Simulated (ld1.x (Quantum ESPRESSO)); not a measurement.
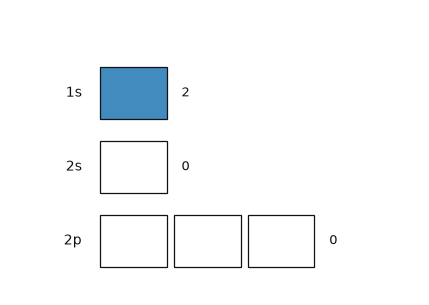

The valence shells of the reference configuration: a box for each of the 2l + 1 orbitals, shaded by the share of the shell that is filled, with the electron count at the right.

# Pseudopotential generation for Be (part 1 of 2)

- system: beryllium (Be, Z = 4), core none, reference valence 1s2 2s0 2p0 (an ion of charge +2), valence charge 4.
- method: PAW potential, LDA (PZ), non-relativistic, made with ld1.x (Quantum ESPRESSO) 7.5

**Input**
```
 &input
   title='Be', zed=4., rel=0, dft='PZ', iswitch=3,
   config='[He] 2s0 2p0 3d-2',
   nld=3, rlderiv=4.40, eminld=-12.0, emaxld=5.0, deld=0.04
 /
 &inputp
   pseudotype=3, lpaw=.true., tm=.true., lloc=-1, rcloc=0.70,
   nlcc=.false.,
   which_augfun='BESSEL', rmatch_augfun=0.70,
   file_pseudopw='Be.UPF', file_wfcaegen='ae.wfc', file_wfcncgen='nc.wfc', file_beta='beta', file_chi='chi', file_wfcusgen='us.wfc'
 /
5
1S  1  0   2.00   0.00  0.85  0.95  0.0
2S  2  0   0.00   0.00  0.85  0.95  0.0
2P  2  1   0.00   0.00  3.10  4.05  0.0
2P  2  1   0.00  -0.80  3.10  4.05  0.0
3D  3  2  -2.00   0.40  3.10  4.05  0.0
 &test
   configts(1)='1s2 2s0 2p0'
 /
```

**Input of the test run**
```
 &input
   title='Be', zed=4., rel=0, dft='PZ', iswitch=2,
   config='[He] 2s0 2p0 3d-2'
 /
 &test
   file_pseudo='Be.UPF', nconf=10,
   configts(1)='1s2 2s0 2p0',
   configts(2)='1s2 2s2 2p0',
   configts(3)='1s2 2s1 2p0',
   configts(4)='1s2 2s1.5 2p0',
   configts(5)='1s2 2s0 2p1',
   configts(6)='1s2 2s0 2p2',
   configts(7)='1s2 2s1 2p1',
   configts(8)='1s1 2s2 2p0',
   configts(9)='1s2 2s1 2p0', lsdts(9)=1,
   configts(10)='1s2 2s1.5 2p0', lsdts(10)=1
 /
```

Hardware: 1 CPU thread, shared host.

Command:
```bash
ld1.x < Be.in > Be.out
```

**The program's output**
```
     Program LD1 v.7.5

     !!!!!!!!!!!!!!!!!!! WARNING !!!!!!!!!!!!!!!!!!!!!!!
     Message from routine ld1_readin:
     US requires at least two energies per channel 3D
     !!!!!!!!!!!!!!!!!!!!!!!!!!!!!!!!!!!!!!!!!!!!!!!!!!!
     --------------------------- All-electron run ----------------------------

     Be

     atomic number is  4.00
     dft =PZ   lsd =0 sic =0 latt =0  beta=0.20 tr2=1.0E-14
     Exchange-correlation= PZ
                           (   1   1   0   0   0   0   0)
     mesh =1041 r(mesh) = 100.85720 a.u. xmin = -7.00 dx = 0.01250
     1 Ry =  13.60569312 eV

     n l     nl                  e(Ry)          e(Ha)          e(eV)
     1 0     1S 1( 2.00)        -9.6116        -4.8058      -130.7721
     2 0     2S 1( 0.00)        -1.4953        -0.7476       -20.3440
     2 1     2P 1( 0.00)        -1.2418        -0.6209       -16.8957

     final scf error:  5.3E-16 reached in   9 iterations

     Etot =     -26.886355 Ry,     -13.443177 Ha,    -365.807493 eV

     Ekin =      26.688316 Ry,      13.344158 Ha,     363.113034 eV
     Encl =     -58.398101 Ry,     -29.199051 Ha,    -794.546645 eV
     Eh   =       8.984105 Ry,       4.492053 Ha,     122.234982 eV
     Exc  =      -4.160675 Ry,      -2.080337 Ha,     -56.608864 eV

     normalization and overlap integrals

     s(1S/1S) =  1.000000  <r> =   0.4208  <r2> =    0.2405  r(max) =   0.2695
     s(2S/2S) =  1.000000  <r> =   2.0718  <r2> =    5.0619  r(max) =   1.7138
     s(2P/2P) =  1.000000  <r> =   1.9804  <r2> =    4.8030  r(max) =   1.5314

     ------------------------ End of All-electron run ------------------------

     --------------------- Generating PAW atomic setup --------------------

      Generating local potential from pseudized AE potential:
      Matching radius rcloc =   0.7000

      Local pseudo, rcloc= 0.697 Estimated cut-off energy=    46.46 Ry

      Computing core charge for PAW:
      Integrated core pseudo-charge :   0.00
      Wfc-us  1S rcutus= 0.941  Estimated cut-off energy=    59.23 Ry
      Wfc-us  2S rcutus= 0.941  Estimated cut-off energy=   130.01 Ry
      Wfc-us  2P rcutus= 4.010  Estimated cut-off energy=     5.31 Ry
      Wfc-us  2P rcutus= 4.010  Estimated cut-off energy=    10.04 Ry
      Wfc-us  3D rcutus= 4.010  Estimated cut-off energy=    11.36 Ry

     Required augmentation: BESSEL   radius:    0.700000
     Suggested rho cutoff for augmentation: 199.46 Ry

     Estimated PAW energy =  -26.886355 Ryd

     The PAW screened D coefficients
    -7.41450    -0.77104     0.00000     0.00000     0.00000
    -0.77104    -1.81034     0.00000     0.00000     0.00000
     0.00000     0.00000    -0.76390     0.19066     0.00000
     0.00000     0.00000     0.19066     0.45025     0.00000
     0.00000     0.00000     0.00000     0.00000    -0.00140

     The PAW descreened D coefficients (US)
    -1.88030    -1.88170     0.00000     0.00000     0.00000
    -1.88170    -3.51781     0.00000     0.00000     0.00000
     0.00000     0.00000     8.17145    -2.14063     0.00000
     0.00000     0.00000    -2.14063   -12.27253     0.00000
     0.00000     0.00000     0.00000     0.00000     0.16885

     ------------------- End of pseudopotential generation -------------------

     --------------------------- All-electron run ----------------------------

     Be

     atomic number is  4.00
     dft = SLA  PZ   NOGX NOGC   lsd =0 sic =0 latt =0  beta=0.20 tr2=1.0E-14
     Exchange-correlation=  SLA  PZ   NOGX NOGC
                           (   1   1   0   0   0   0   0)
     mesh =1041 r(mesh) = 100.85720 a.u. xmin = -7.00 dx = 0.01250
     1 Ry =  13.60569312 eV

     n l     nl                  e(Ry)          e(Ha)          e(eV)
     1 0     1S 1( 2.00)        -9.6116        -4.8058      -130.7721
     2 0     2S 1( 0.00)        -1.4953        -0.7476       -20.3440
     2 1     2P 1( 0.00)        -1.2418        -0.6209       -16.8957

     final scf error:  5.3E-16 reached in   9 iterations

     Etot =     -26.886355 Ry,     -13.443177 Ha,    -365.807493 eV

     Ekin =      26.688316 Ry,      13.344158 Ha,     363.113034 eV
     Encl =     -58.398101 Ry,     -29.199051 Ha,    -794.546645 eV
     Eh   =       8.984105 Ry,       4.492053 Ha,     122.234982 eV
     Exc  =      -4.160675 Ry,      -2.080337 Ha,     -56.608864 eV

     normalization and overlap integrals

     s(1S/1S) =  1.000000  <r> =   0.4208  <r2> =    0.2405  r(max) =   0.2695
     s(2S/2S) =  1.000000  <r> =   2.0718  <r2> =    5.0619  r(max) =   1.7138
     s(2P/2P) =  1.000000  <r> =   1.9804  <r2> =    4.8030  r(max) =   1.5314

     ------------------------ End of All-electron run ------------------------

     Computing logarithmic derivative in   4.40383
     Computing logarithmic derivative in   4.40383
     Computing the partial wave expansion
     R is outside the sphere for l=    0 j= 0.00
     R is outside the sphere for l=    0 j= 0.00
     R is outside the sphere for l=    1 j= 0.00
     R is outside the sphere for l=    1 j= 0.00
     R is outside the sphere for l=    2 j= 0.00

     ---------------------- Testing the pseudopotential ----------------------

     Be

     atomic number is  4.00   valence charge is  4.00
     dft = SLA  PZ   NOGX NOGC   lsd =0 sic =0 latt =0  beta=0.20 tr2=1.0E-14
     mesh =1041 r(mesh) = 100.85720 xmin = -7.00 dx = 0.01250

     n l     nl             e AE (Ry)        e PS (Ry)    De AE-PS (Ry)
     1 0     1S   1( 2.00)       -9.61157       -9.61157        0.00000
     2 0     2S   1( 0.00)       -1.49526       -1.49526        0.00000
     2 1     2P   1( 0.00)       -1.24181       -1.24181        0.00000

     eps = 1.9E-18  iter =  1

     Etot =     -26.886355 Ry,     -13.443177 Ha,    -365.807493 eV
     Etotps =   -26.886355 Ry,     -13.443177 Ha,    -365.807493 eV

     Ekin =      26.688337 Ry,      13.344169 Ha,     363.113323 eV
     Encl =     -58.398123 Ry,     -29.199061 Ha,    -794.546934 eV
     Ehrt =       8.984105 Ry,       4.492053 Ha,     122.234982 eV
     Ecxc =      -4.160675 Ry,      -2.080337 Ha,     -56.608864 eV

     ---------------------- End of pseudopotential test ----------------------
```

**Output of the test run (extracts)**
```
     ---------------------- Testing the pseudopotential ----------------------

     Be

     atomic number is  4.00   valence charge is  4.00
     dft =SLA  PZ   NOGX NOGC   lsd =0 sic =0 latt =0  beta=0.20 tr2=1.0E-14
     mesh =1041 r(mesh) = 100.85720 xmin = -7.00 dx = 0.01250

     n l     nl             e AE (Ry)        e PS (Ry)    De AE-PS (Ry)
     1 0     1S   1( 2.00)       -9.61157       -9.61157        0.00000
     2 0     2S   1( 0.00)       -1.49526       -1.49526        0.00000
     2 1     2P   1( 0.00)       -1.24181       -1.24181        0.00000

     eps = 1.9E-18  iter =  1

     Etot =     -26.886355 Ry,     -13.443177 Ha,    -365.807493 eV
     Etotps =   -26.886355 Ry,     -13.443177 Ha,    -365.807493 eV

     Ekin =      26.688337 Ry,      13.344169 Ha,     363.113323 eV
     Encl =     -58.398123 Ry,     -29.199061 Ha,    -794.546934 eV
     Ehrt =       8.984105 Ry,       4.492053 Ha,     122.234982 eV
     Ecxc =      -4.160675 Ry,      -2.080337 Ha,     -56.608864 eV

     ---------------------- End of pseudopotential test ----------------------

     ---------------------- Testing the pseudopotential ----------------------

     Be

     atomic number is  4.00   valence charge is  4.00
     dft =SLA  PZ   NOGX NOGC   lsd =0 sic =0 latt =0  beta=0.20 tr2=1.0E-14
     mesh =1041 r(mesh) = 100.85720 xmin = -7.00 dx = 0.01250

     n l     nl             e AE (Ry)        e PS (Ry)    De AE-PS (Ry)
     1 0     1S   1( 2.00)       -7.71123       -7.71075       -0.00048
     2 0     2S   1( 2.00)       -0.41200       -0.41203        0.00003
     2 1     2P   1( 0.00)       -0.15478       -0.15478        0.00000

     eps = 4.9E-15  iter = 13

     Etot =     -28.892399 Ry,     -14.446200 Ha,    -393.101117 eV
     Etotps =   -28.892453 Ry,     -14.446227 Ha,    -393.101852 eV
     dEtot_ae =      -2.006044 Ry
     dEtot_ps =      -2.006098 Ry,   Delta E=       0.000054 Ry

     Ekin =      28.646359 Ry,      14.323179 Ha,     389.753564 eV
     Encl =     -66.741976 Ry,     -33.370988 Ha,    -908.070850 eV
     Ehrt =      14.231631 Ry,       7.115816 Ha,     193.631209 eV
     Ecxc =      -5.028467 Ry,      -2.514233 Ha,     -68.415775 eV

     ---------------------- End of pseudopotential test ----------------------

     ---------------------- Testing the pseudopotential ----------------------

     Be

     atomic number is  4.00   valence charge is  4.00
     dft =SLA  PZ   NOGX NOGC   lsd =0 sic =0 latt =0  beta=0.20 tr2=1.0E-14
     mesh =1041 r(mesh) = 100.85720 xmin = -7.00 dx = 0.01250

     n l     nl             e AE (Ry)        e PS (Ry)    De AE-PS (Ry)
     1 0     1S   1( 2.00)       -8.55477       -8.55443       -0.00033
     2 0     2S   1( 1.00)       -1.00290       -1.00293        0.00003
     2 1     2P   1( 0.00)       -0.72207       -0.65744       -0.06462  !

     eps = 8.9E-16  iter =  8

     Etot =     -28.192822 Ry,     -14.096411 Ha,    -383.582879 eV
     Etotps =   -28.192838 Ry,     -14.096419 Ha,    -383.583106 eV
     dEtot_ae =      -1.306467 Ry
     dEtot_ps =      -1.306483 Ry,   Delta E=       0.000017 Ry

     Ekin =      27.975300 Ry,      13.987650 Ha,     380.623342 eV
     Encl =     -63.113203 Ry,     -31.556601 Ha,    -858.698871 eV
     Ehrt =      11.531674 Ry,       5.765837 Ha,     156.896419 eV
     Ecxc =      -4.586609 Ry,      -2.293305 Ha,     -62.403996 eV

     ---------------------- End of pseudopotential test ----------------------

     ---------------------- Testing the pseudopotential ----------------------

     Be

     atomic number is  4.00   valence charge is  4.00
     dft =SLA  PZ   NOGX NOGC   lsd =0 sic =0 latt =0  beta=0.20 tr2=1.0E-14
     mesh =1041 r(mesh) = 100.85720 xmin = -7.00 dx = 0.01250

     n l     nl             e AE (Ry)        e PS (Ry)    De AE-PS (Ry)
     1 0     1S   1( 2.00)       -8.10306       -8.10264       -0.00042
     2 0     2S   1( 1.50)       -0.69561       -0.69565        0.00004
     2 1     2P   1( 0.00)       -0.42186       -0.42186        0.00000

     eps = 3.0E-15  iter =  9

     Etot =     -28.616704 Ry,     -14.308352 Ha,    -389.350097 eV
     Etotps =   -28.616739 Ry,     -14.308370 Ha,    -389.350575 eV
     dEtot_ae =      -1.730349 Ry
     dEtot_ps =      -1.730385 Ry,   Delta E=       0.000035 Ry

     Ekin =      28.385454 Ry,      14.192727 Ha,     386.203775 eV
     Encl =     -65.075060 Ry,     -32.537530 Ha,    -885.391300 eV
     Ehrt =      12.888077 Ry,       6.444039 Ha,     175.351223 eV
     Ecxc =      -4.815210 Ry,      -2.407605 Ha,     -65.514273 eV

     ---------------------- End of pseudopotential test ----------------------

     ---------------------- Testing the pseudopotential ----------------------

     Be

     atomic number is  4.00   valence charge is  4.00
     dft =SLA  PZ   NOGX NOGC   lsd =0 sic =0 latt =0  beta=0.20 tr2=1.0E-14
     mesh =1041 r(mesh) = 100.85720 xmin = -7.00 dx = 0.01250

     n l     nl             e AE (Ry)        e PS (Ry)    De AE-PS (Ry)
     1 0     1S   1( 2.00)       -8.58616       -9.61157        1.02541  !
     2 0     2S   1( 0.00)       -1.00818       -1.31064        0.30245  !
     2 1     2P   1( 1.00)       -0.72873       -0.72873        0.00000

     eps = 4.8E-15  iter = 18

     Etot =     -27.912690 Ry,     -13.956345 Ha,    -379.771496 eV
     Etotps =   -27.615089 Ry,     -13.807545 Ha,    -375.722430 eV
     dEtot_ae =      -1.026335 Ry
     dEtot_ps =      -0.728734 Ry,   Delta E=      -0.297601 Ry

     Ekin =      25.959603 Ry,      12.979801 Ha,     353.198386 eV
     Encl =     -58.398123 Ry,     -29.199061 Ha,    -794.546934 eV
     Ehrt =       8.984105 Ry,       4.492053 Ha,     122.234982 eV
     Ecxc =      -4.160675 Ry,      -2.080337 Ha,     -56.608864 eV

     ---------------------- End of pseudopotential test ----------------------

     ---------------------- Testing the pseudopotential ----------------------

     Be

     atomic number is  4.00   valence charge is  4.00
     dft =SLA  PZ   NOGX NOGC   lsd =0 sic =0 latt =0  beta=0.20 tr2=1.0E-14
     mesh =1041 r(mesh) = 100.85720 xmin = -7.00 dx = 0.01250

     n l     nl             e AE (Ry)        e PS (Ry)    De AE-PS (Ry)
     1 0     1S   1( 2.00)       -7.88727       -9.61157        1.72431  !
     2 0     2S   1( 0.00)       -0.48152       -0.48152        0.00000
     2 1     2P   1( 2.00)       -0.21966       -0.28555        0.06590  !

     eps = 6.4E-15  iter = 39

     Etot =     -28.372977 Ry,     -14.186489 Ha,    -386.034025 eV
     Etotps =   -27.457459 Ry,     -13.728729 Ha,    -373.577755 eV
     dEtot_ae =      -1.486623 Ry
     dEtot_ps =      -0.571104 Ry,   Delta E=      -0.915519 Ry

     Ekin =      26.117232 Ry,      13.058616 Ha,     355.343046 eV
     Encl =     -58.398121 Ry,     -29.199061 Ha,    -794.546917 eV
     Ehrt =       8.984105 Ry,       4.492053 Ha,     122.234979 eV
     Ecxc =      -4.160675 Ry,      -2.080337 Ha,     -56.608863 eV

     ---------------------- End of pseudopotential test ----------------------
```

(Continued in part 2.) Outcome of the run: generated, but the overlap operator is not positive, so unusable.

The calculation behind this took 1.2 s (wall time) on one thread (processor not recorded).
